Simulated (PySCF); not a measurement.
**C2H10N2OSi2: density, localisation and related maps**

```yaml
atoms:
  - { symbol: C, position_ang: [-1.8237, -0.6400, -0.7783] }
  - { symbol: C, position_ang: [-0.6457, 0.3231, -0.7386] }
  - { symbol: Si, position_ang: [-0.6966, 1.8285, 0.4548] }
  - { symbol: O, position_ang: [0.7249, 1.3013, 1.1078] }
  - { symbol: Si, position_ang: [0.9309, -0.1367, 0.2609] }
  - { symbol: N, position_ang: [0.7792, -1.6022, 1.1455] }
  - { symbol: N, position_ang: [2.5312, -0.1170, -0.3613] }
  - { symbol: H, position_ang: [-2.6797, -0.1837, -1.2753] }
  - { symbol: H, position_ang: [-1.5605, -1.5499, -1.3164] }
  - { symbol: H, position_ang: [-2.1300, -0.9210, 0.2268] }
  - { symbol: H, position_ang: [-0.4132, 0.6194, -1.7638] }
  - { symbol: H, position_ang: [-0.4882, 3.1439, -0.1336] }
  - { symbol: H, position_ang: [-1.7397, 1.7758, 1.4712] }
  - { symbol: H, position_ang: [1.5775, -1.8877, 1.6880] }
  - { symbol: H, position_ang: [-0.0623, -1.7358, 1.6814] }
  - { symbol: H, position_ang: [2.8426, -0.9295, -0.8638] }
  - { symbol: H, position_ang: [2.8462, 0.7236, -0.8152] }
```

Geometry: GFN2-xTB.

Theory: wB97X-D/def2-SVPD, SCF density, gas phase in PySCF 2.14.0.

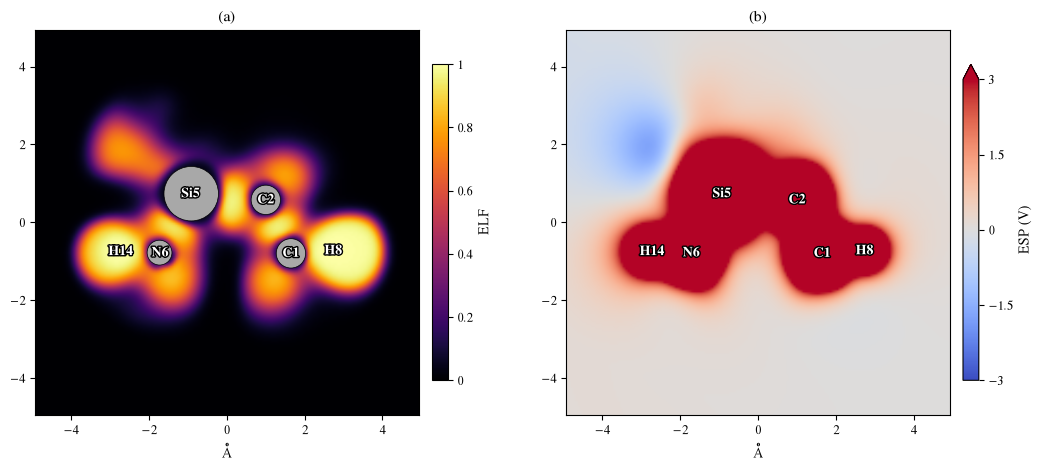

Figure 1. (a) ELF; (b) molecular electrostatic potential on the plane of atoms Si5, N6 and H14. Grey discs cover the atomic cores in the ELF map.

Q: Describe what can be read from this map.

A:
- Atoms in the plane: C, Si, N and H.
- C–C (1.52 Å): the ELF peaks at about 0.95 between the atoms (a covalent bond).
- Si–N (1.72 Å): the ELF peaks at about 0.95 between the atoms: a polar covalent bond.
- C–Si (1.92 Å): the ELF peaks at about 0.95 between the atoms (a covalent bond).
- N–H (1.01 Å): the ELF climbs to about 1 towards the hydrogen, as it does in any bond to H (a covalent bond by its length).
- C–H (1.09 Å): the ELF climbs to about 1 towards the hydrogen; an ordinary covalent bond to hydrogen.
- In this plane, outside the dense part of the molecule, the potential is most negative (−1.7 V) near N7, which lies off the plane.

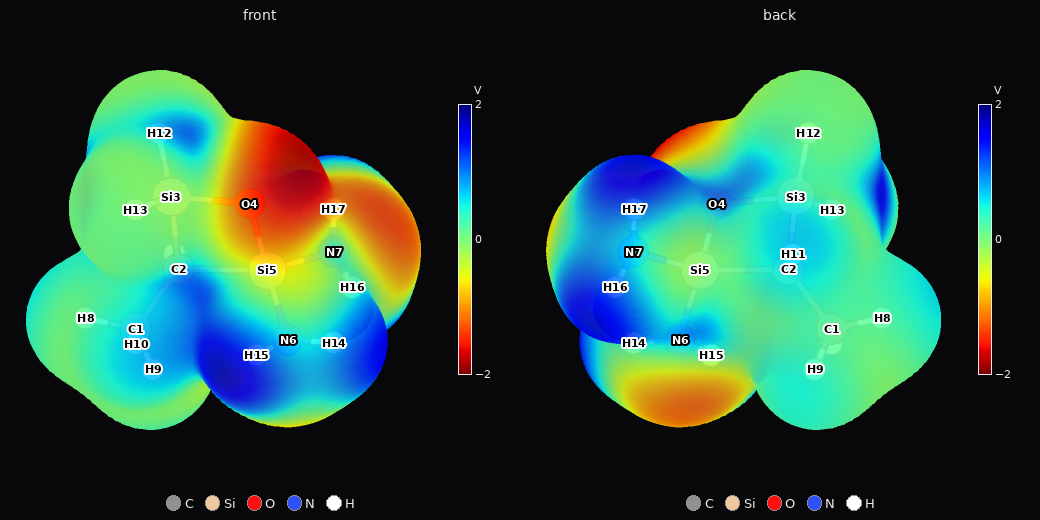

Figure 2. The molecular electrostatic potential painted on the density surface at 0.002 e/bohr³, seen from the front and from behind; the colour scale runs from red (negative) to blue (positive).

Q: Which sites attract a positive test charge, and which a negative one?

A: A positive charge is drawn to the negative regions and a negative charge to the positive ones. The most negative region (about −1.8 V) lies over O4, the most positive (about +1.7 V) over H15, H16 and H17. O4 is a likely acceptor of a hydrogen bond.

Q: What dipole moment does the calculation give?

A: Its dipole moment is 1.57 D.

The TDDFT wB97X-D/def2-SVPD run behind this (17 atoms in its input) took 1.9 min on one thread of Arm Neoverse N1, with a peak memory of 0.99 GiB. The host was shared with other jobs, which can slow a run.
